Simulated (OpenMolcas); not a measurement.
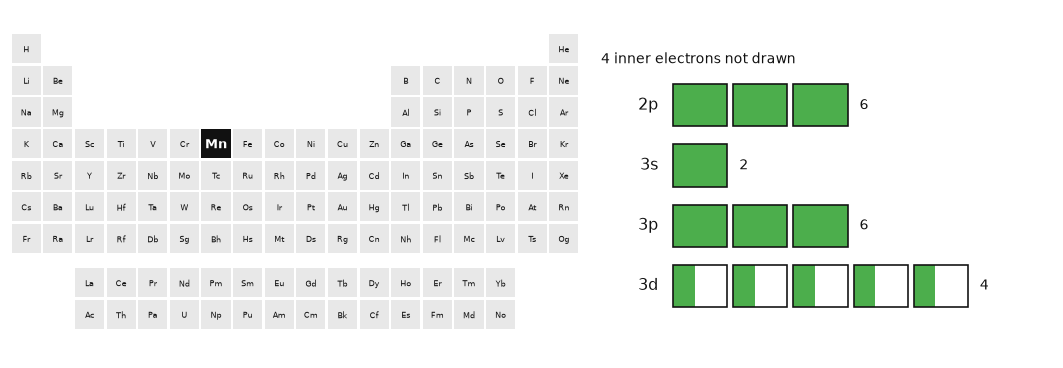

Left, the place of manganese in the periodic table; right, the outer shells of the leading configuration of the lowest level: a box for each of the 2l + 1 orbitals, shaded by the share of the shell that is filled, with the electron count at the right.

# Multiconfigurational calculation: Mn³⁺ complex (part 1 of 2)

Mn³⁺ with 6 ligands (CN; octahedron, 1.86 Å), neutralised by 6 outer point charges of +0.5 e, whose field is part of the energies. Computed at this level: state-averaged CASSCF, active space 4 electrons in the shell 3d, basis ANO-RCC-VDZP on the metal and ANO-RCC-VDZP on the ligands, DKH2 scalar Hamiltonian, spin-orbit coupling by RASSI with atomic mean-field integrals (OpenMolcas).

## Input file
```
&GATEWAY
Coord
13

Mn 0.0 0.0 0.0
C 1.860000 0.000000 0.000000
N 3.020000 0.000000 0.000000
C 0.000000 1.860000 0.000000
N 0.000000 3.020000 0.000000
C -1.860000 0.000000 0.000000
N -3.020000 0.000000 0.000000
C 0.000000 -1.860000 0.000000
N 0.000000 -3.020000 0.000000
C 0.000000 0.000000 1.860000
N 0.000000 0.000000 3.020000
C 0.000000 0.000000 -1.860000
N 0.000000 0.000000 -3.020000
Basis=Mn.ANO-RCC-VDZP,C.ANO-RCC-VDZP,N.ANO-RCC-VDZP
Group=XYZ
NoMove
AngMom=0.0 0.0 0.0
AMFI
RICD
XField
3 Angstrom 0
6.220000 0.000000 0.000000 0.500000
0.000000 6.220000 0.000000 0.500000
0.000000 0.000000 6.220000 0.500000
&SEWARD
&RASSCF
FileOrb=start.orb
Symmetry=1
Spin=5
nActEl=4 0 0
Inactive=24 27
Ras2=5 0
CIRoot=5 5 1
SDav=5
CIMx=300
Iter=150 100
PrWF=0.3
OrbListing=Nothing
MaxOrb=0
LevShft=1.0
>>> COPY $Project.JobIph JOB001
&RASSCF
FileOrb=start.orb
Symmetry=1
Spin=3
nActEl=4 0 0
Inactive=24 27
Ras2=5 0
CIRoot=45 45 1
SDav=45
CIMx=300
Iter=150 100
PrWF=0.3
OrbListing=Nothing
MaxOrb=0
LevShft=1.0
>>> COPY $Project.JobIph JOB002
&RASSCF
FileOrb=start.orb
Symmetry=1
Spin=1
nActEl=4 0 0
Inactive=24 27
Ras2=5 0
CIRoot=50 50 1
SDav=50
CIMx=300
Iter=150 100
PrWF=0.3
OrbListing=Nothing
MaxOrb=0
LevShft=1.0
>>> COPY $Project.JobIph JOB003
&RASSI
NrOfJobIphs=3 5 45 50
1 2 3 4 5
1 2 3 4 5 6 7 8 9 10 11 12 13 14 15 16 17 18 19 20 21 22 23 24 25 26 27
28 29 30 31 32 33 34 35 36 37 38 39 40 41 42 43 44 45
1 2 3 4 5 6 7 8 9 10 11 12 13 14 15 16 17 18 19 20 21 22 23 24 25 26 27
28 29 30 31 32 33 34 35 36 37 38 39 40 41 42 43 44 45 46 47 48 49 50
IphNames
JOB001
JOB002
JOB003
EJob
SpinOrbit
DIPRint=1.0
SOCoupling=1000.0
Subsets=2
Property=9
'ANGMOM' 1 'ANGMOM' 2 'ANGMOM' 3 'MLTPL  1' 1 'MLTPL  1' 2 'MLTPL  1' 3
'AMFI' 1 'AMFI' 2 'AMFI' 3
SOProperty=3
'ANGMOM' 1 'ANGMOM' 2 'ANGMOM' 3
```

The file start.orb holds starting orbitals from an earlier step. A driver script formed the levels outside the program, from RASSI's spin-orbit matrix and the active-space energies, averaged over the components of each term or state.

Command:
```bash
OMP_NUM_THREADS=1 MOLCAS_MEM=2457 MOLCAS_PROJECT=a pymolcas a.inp > a.log  # once for each step of the input, in one work folder
```

## The program's output (extracts)
```
--- SEWARD ---
Basis set label: MN.ANO-RCC...5S4P2D1F.

      Electronic valence basis set:
      ------------------
      Associated Effective Charge  25.000000 au
      Associated Actual Charge     25.000000 au
      Nuclear Model: Point charge

      Shell  nPrim  nBasis  Cartesian Spherical Contaminant
         s      21       5        X
         p      15       4        X
         d      10       2                 X
         f       6       1                 X
                  Relativistic Douglas-Kroll-Hess integrals:
                    - DKH order of Hamiltonian: 2
                    - DKH order of Properties : 0
                  Atomic mean-field integrals
--- RASSCF ---
Wave function specifications:
      -----------------------------

      Number of closed shell electrons         102
      Number of electrons in active shells       4
      Max number of holes in RAS1 space          0
      Max nr of electrons in RAS3 space          0
      Number of inactive orbitals               51
      Number of active orbitals                  5
      Number of secondary orbitals             146
      Spin quantum number                      2.0
      State symmetry                             1
Orbital specifications:
      -----------------------

      Symmetry species                           1   2
                                                ag  au
      Frozen orbitals                            0   0
      Inactive orbitals                         24  27
      Active orbitals                            5   0
      RAS1 orbitals                              0   0
      RAS2 orbitals                              5   0
      RAS3 orbitals                              0   0
      Secondary orbitals                        70  76
      Deleted orbitals                           0   0
      Number of basis functions                 99 103
      Number of CSFs                             5
      Number of root(s) required                 5
      Iter CI   SX   CI       RASSCF       Energy    max ROT     max BLB   max BLB  Level Ln srch  Step   QN
          iter iter root      energy       change     param      element    value   shift minimum  type update
 Nr of preliminary CI iterations:   1
      Total energies have been shifted. Add                -1000.00 au
        1   1   12    0  -711.57214864    0.00E+00   1.24E-01*  13  37 1  2.16E-01*  1.01   0.00    SX    NO
        2   1   12    0  -711.86561281   -2.93E-01* -8.40E-02   13  36 1  1.37E-01*  0.74   0.00    SX    NO
        3   1   12    0  -711.94294119   -7.73E-02* -4.62E-02   13  36 1  8.16E-02*  0.70   0.00    SX    NO
        4   1   12    0  -711.96504103   -2.21E-02*  2.49E-02   13  36 1  4.60E-02*  0.68   0.00    SX    NO
        5   1   11    0  -711.97218862   -7.15E-03*  3.11E-02   13  36 1  2.44E-02*  0.68   2.43    LS   YES
        6   1   11    0  -711.97588731   -3.70E-03*  5.39E-03   13  30 1  6.17E-03*  0.68   1.15    QN   YES
        7   1   10    0  -711.97608582   -1.99E-04*  1.56E-03   13  36 1 -3.05E-03*  0.68   1.35    QN   YES
        8   1    9    0  -711.97611829   -3.25E-05* -4.73E-04   13  36 1 -1.44E-03*  0.68   1.17    QN   YES
        9   1    8    0  -711.97612182   -3.53E-06*  1.82E-04    4  38 2  5.25E-04*  0.68   1.18    QN   YES
       10   1    8    0  -711.97612253   -7.10E-07* -6.67E-05   13  36 1  1.76E-04*  0.68   1.14    QN   YES
       11   1    7    0  -711.97612264   -1.12E-07* -3.70E-05   13  36 1  1.16E-04*  0.68   1.34    QN   YES
       12   1    6    0  -711.97612266   -1.75E-08*  9.92E-06   13  36 1  2.12E-05   0.68   1.29    QN   YES
       13   1    5    0  -711.97612266    5.93E-10  -2.58E-06   27  43 2 -5.58E-06   0.68   0.22    QN   YES
      Convergence after 13 iterations
       14   1    5    0  -711.97612266   -1.39E-10  -2.58E-06   13  30 1  3.05E-06   0.68   0.22    QN   YES
      Natural orbitals and occupation numbers for root  1
      sym 1:   1.000000   1.000000  -0.000000   1.000000   1.000000
      Natural orbitals and occupation numbers for root  2
      sym 1:   1.000000   1.000000   0.000000   1.000000   1.000000
      Natural orbitals and occupation numbers for root  3
      sym 1:  -0.000000   1.000000   1.000000   1.000000   1.000000
::    RASSCF root number  1 Total energy:  -1712.08078415
::    RASSCF root number  2 Total energy:  -1712.08078415
::    RASSCF root number  3 Total energy:  -1711.90634833
::    RASSCF root number  4 Total energy:  -1711.90634833
::    RASSCF root number  5 Total energy:  -1711.90634833
--- RASSCF ---
Wave function specifications:
      -----------------------------

      Number of closed shell electrons         102
      Number of electrons in active shells       4
      Max number of holes in RAS1 space          0
      Max nr of electrons in RAS3 space          0
      Number of inactive orbitals               51
      Number of active orbitals                  5
      Number of secondary orbitals             146
      Spin quantum number                      1.0
      State symmetry                             1
Orbital specifications:
      -----------------------

      Symmetry species                           1   2
                                                ag  au
      Frozen orbitals                            0   0
      Inactive orbitals                         24  27
      Active orbitals                            5   0
      RAS1 orbitals                              0   0
      RAS2 orbitals                              5   0
      RAS3 orbitals                              0   0
      Secondary orbitals                        70  76
      Deleted orbitals                           0   0
      Number of basis functions                 99 103
      Number of CSFs                            45
      Number of root(s) required                45
      Iter CI   SX   CI       RASSCF       Energy    max ROT     max BLB   max BLB  Level Ln srch  Step   QN
          iter iter root      energy       change     param      element    value   shift minimum  type update
 Nr of preliminary CI iterations:   1
      Total energies have been shifted. Add                -1000.00 au
        1   1   11    0  -711.84722390    0.00E+00  -1.75E-02   26  32 1 -2.08E-02*  0.66   0.00    SX    NO
        2   1   11    0  -711.84990975   -2.69E-03* -8.03E-03   15  27 1  1.27E-02*  0.67   0.00    SX    NO
        3   1   11    0  -711.85083988   -9.30E-04*  5.97E-03   26  32 1 -6.76E-03*  0.66   0.00    SX    NO
        4   1   10    0  -711.85119892   -3.59E-04* -3.18E-03   15  27 1  5.03E-03*  0.66   0.00    SX    NO
        5   1   10    0  -711.85134112   -1.42E-04* -3.89E-03   26  32 1 -2.52E-03*  0.66   2.25    LS   YES
        6   1   10    0  -711.85140434   -6.32E-05*  3.38E-03   10  40 2  5.14E-03*  0.66   1.02    QN   YES
        7   1    9    0  -711.85143766   -3.33E-05*  6.85E-04   10  40 2 -1.09E-03*  0.66   0.80    QN   YES
        8   1    8    0  -711.85144040   -2.74E-06*  8.69E-05   27  29 2  1.04E-04*  0.66   1.09    QN   YES
        9   1    7    0  -711.85144059   -1.88E-07*  9.50E-05   10  40 2  6.77E-05   0.66   2.09    LS   YES
       10   1    7    0  -711.85144064   -5.18E-08*  5.90E-05   10  40 2  9.22E-05   0.66   0.82    QN   YES
       11   1    6    0  -711.85144067   -2.72E-08* -1.24E-05   27  33 1 -1.36E-05   0.66   1.20    QN   YES
       12   1    5    0  -711.85144067   -1.52E-10   2.36E-06   13  36 1 -8.19E-06   0.66   0.33    QN   YES
      Convergence after 12 iterations
       13   1    5    0  -711.85144067   -2.83E-10   2.36E-06   13  36 1 -3.69E-06   0.66   0.33    QN   YES
      Natural orbitals and occupation numbers for root  1
      sym 1:   1.001471   0.998582   0.005405   0.011052   1.983490
      Natural orbitals and occupation numbers for root  2
      sym 1:   1.983804   0.998843   0.010726   0.005404   1.001223
      Natural orbitals and occupation numbers for root  3
      sym 1:   0.999661   1.982468   0.011572   0.005946   1.000354
::    RASSCF root number  1 Total energy:  -1712.14337618
::    RASSCF root number  2 Total energy:  -1712.14337618
::    RASSCF root number  3 Total energy:  -1712.14337618
::    RASSCF root number  4 Total energy:  -1711.99694301
::    RASSCF root number  5 Total energy:  -1711.99694301
::    RASSCF root number  6 Total energy:  -1711.98556333
::    RASSCF root number  7 Total energy:  -1711.98556333
::    RASSCF root number  8 Total energy:  -1711.98556333
::    RASSCF root number  9 Total energy:  -1711.98111463
::    RASSCF root number 10 Total energy:  -1711.98111463
::    RASSCF root number 11 Total energy:  -1711.98111463
::    RASSCF root number 12 Total energy:  -1711.97390480
::    RASSCF root number 13 Total energy:  -1711.96774103
::    RASSCF root number 14 Total energy:  -1711.96001890
::    RASSCF root number 15 Total energy:  -1711.96001890
::    RASSCF root number 16 Total energy:  -1711.90298596
::    RASSCF root number 17 Total energy:  -1711.90298596
::    RASSCF root number 18 Total energy:  -1711.90298596
::    RASSCF root number 19 Total energy:  -1711.90037649
::    RASSCF root number 20 Total energy:  -1711.90037649
::    RASSCF root number 21 Total energy:  -1711.90037649
::    RASSCF root number 22 Total energy:  -1711.82229710
::    RASSCF root number 23 Total energy:  -1711.82229710
::    RASSCF root number 24 Total energy:  -1711.82229710
::    RASSCF root number 25 Total energy:  -1711.81776875
::    RASSCF root number 26 Total energy:  -1711.81776874
::    RASSCF root number 27 Total energy:  -1711.81776874
::    RASSCF root number 28 Total energy:  -1711.79653169
::    RASSCF root number 29 Total energy:  -1711.79653169
::    RASSCF root number 30 Total energy:  -1711.79275538
--- RASSCF ---
Wave function specifications:
      -----------------------------

      Number of closed shell electrons         102
      Number of electrons in active shells       4
      Max number of holes in RAS1 space          0
      Max nr of electrons in RAS3 space          0
      Number of inactive orbitals               51
      Number of active orbitals                  5
      Number of secondary orbitals             146
      Spin quantum number                      0.0
      State symmetry                             1
Orbital specifications:
      -----------------------

      Symmetry species                           1   2
                                                ag  au
      Frozen orbitals                            0   0
      Inactive orbitals                         24  27
      Active orbitals                            5   0
      RAS1 orbitals                              0   0
      RAS2 orbitals                              5   0
      RAS3 orbitals                              0   0
      Secondary orbitals                        70  76
      Deleted orbitals                           0   0
      Number of basis functions                 99 103
      Number of CSFs                            50
      Number of root(s) required                50
      Iter CI   SX   CI       RASSCF       Energy    max ROT     max BLB   max BLB  Level Ln srch  Step   QN
          iter iter root      energy       change     param      element    value   shift minimum  type update
 Nr of preliminary CI iterations:   1
      Total energies have been shifted. Add                -1000.00 au
        1   1   10    0  -711.79129569    0.00E+00  -8.53E-03   25  31 1 -9.77E-03*  0.65   0.00    SX    NO
        2   1   10    0  -711.79199917   -7.03E-04* -4.33E-03   14  27 1  6.73E-03*  0.66   0.00    SX    NO
        3   1   10    0  -711.79226844   -2.69E-04* -3.24E-03   25  31 1 -3.53E-03*  0.65   0.00    SX    NO
        4   1   10    0  -711.79237946   -1.11E-04* -1.83E-03   14  27 1  2.85E-03*  0.66   0.00    SX    NO
        5   1    9    0  -711.79242609   -4.66E-05* -2.17E-03   25  31 1 -1.42E-03*  0.65   2.20    LS   YES
        6   1   10    0  -711.79244579   -1.97E-05* -2.21E-03   12  39 2  3.15E-03*  0.65   1.01    QN   YES
        7   1    9    0  -711.79246041   -1.46E-05*  4.00E-04   12  39 2 -5.76E-04*  0.66   0.82    QN   YES
        8   1    7    0  -711.79246128   -8.73E-07*  3.58E-05   27  29 2  5.63E-05   0.66   1.08    QN   YES
        9   1    7    0  -711.79246134   -5.35E-08*  5.37E-05   12  39 2  3.51E-05   0.66   2.50    LS   YES
       10   1    7    0  -711.79246135   -1.21E-08*  4.24E-05   25  31 1 -5.19E-05   0.66   0.64    QN   YES
       11   1    6    0  -711.79246136   -1.28E-08* -6.20E-06   25  31 1 -6.45E-06   0.66   1.11    QN   YES
       12   1    4    0  -711.79246136   -3.64E-12   1.83E-06   13  36 1 -4.04E-06   0.66   0.30    QN   YES
      Convergence after 12 iterations
       13   1    4    0  -711.79246136   -1.14E-10   1.83E-06   13  36 1 -1.77E-06   0.66   0.30    QN   YES
      Natural orbitals and occupation numbers for root  1
      sym 1:   1.087648   0.919120   0.007068   0.033206   1.952958
      Natural orbitals and occupation numbers for root  2
      sym 1:   1.898822   1.287130   0.027232   0.008209   0.778607
      Natural orbitals and occupation numbers for root  3
      sym 1:   0.985094   1.964370   0.030501   0.004824   1.015211
::    RASSCF root number  1 Total energy:  -1712.09122122
::    RASSCF root number  2 Total energy:  -1712.09122122
::    RASSCF root number  3 Total energy:  -1712.09122122
::    RASSCF root number  4 Total energy:  -1712.08524397
::    RASSCF root number  5 Total energy:  -1712.08524397
::    RASSCF root number  6 Total energy:  -1712.03023990
::    RASSCF root number  7 Total energy:  -1711.94775336
::    RASSCF root number  8 Total energy:  -1711.94775336
::    RASSCF root number  9 Total energy:  -1711.94775336
::    RASSCF root number 10 Total energy:  -1711.94681187
::    RASSCF root number 11 Total energy:  -1711.93596887
::    RASSCF root number 12 Total energy:  -1711.93596887
::    RASSCF root number 13 Total energy:  -1711.93596887
::    RASSCF root number 14 Total energy:  -1711.92717234
::    RASSCF root number 15 Total energy:  -1711.92717234
::    RASSCF root number 16 Total energy:  -1711.88332065
::    RASSCF root number 17 Total energy:  -1711.86094976
::    RASSCF root number 18 Total energy:  -1711.86094976
::    RASSCF root number 19 Total energy:  -1711.86094976
::    RASSCF root number 20 Total energy:  -1711.85154766
::    RASSCF root number 21 Total energy:  -1711.85154766
::    RASSCF root number 22 Total energy:  -1711.85154766
::    RASSCF root number 23 Total energy:  -1711.78602700
::    RASSCF root number 24 Total energy:  -1711.78602700
::    RASSCF root number 25 Total energy:  -1711.78602700
::    RASSCF root number 26 Total energy:  -1711.77790576
::    RASSCF root number 27 Total energy:  -1711.77790576
::    RASSCF root number 28 Total energy:  -1711.77100773
::    RASSCF root number 29 Total energy:  -1711.74266590
::    RASSCF root number 30 Total energy:  -1711.74266590
```

(Continued in part 2.) Outcome of the run: converged.

The OpenMolcas run behind this (13 atoms in its input) took 76 s of wall time on one thread of Arm Neoverse V2. The host was shared, so the time is rough.
